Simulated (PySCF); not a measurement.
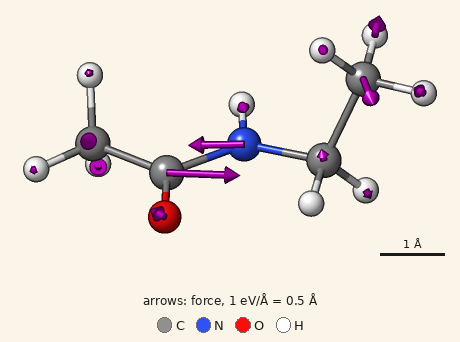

Starting geometry of C4H9NO with the computed forces as purple arrows. Style: ball-and-stick. Shown at a tilt.

The start comes from GFN2-xTB. Its atoms were then displaced at random by about 0.01 Å.

Computed with PBE0-D3(BJ)/def2-TZVP geometry optimisation, gas phase (PySCF 2.14.0, density-fitted response routines). 

Q: Is this structure relaxed? If not, where do the atoms go?

A: It isn't relaxed: the largest force vector, on a C atom, is 2.39 eV/Å. The final displacements have little in common with the starting forces (cosine between the two patterns 0.06). The O atom moves most after the best rigid fit: 0.72 Å. By element the largest moves are O 0.72 Å, H 0.59 Å, C 0.25 Å, N 0.21 Å. Among the contacts that change: C–N 1.396 → 1.356 Å, C–H 1.065 → 1.093 Å, C–C 1.486 → 1.508 Å, C–H 1.110 → 1.093 Å. Bond angles that change, for instance: C–C–O 126.2° → 122.1°, C–C–H 110.4° → 113.4°, C–N–C 124.4° → 121.6°. Among other motions, groups turn about C–C by about 40°, C–N by about 30°. The energy falls by 0.127 eV in 15 geometry steps. Cost: 6.1 min on 1 thread of Arm Neoverse V1, on a shared host.
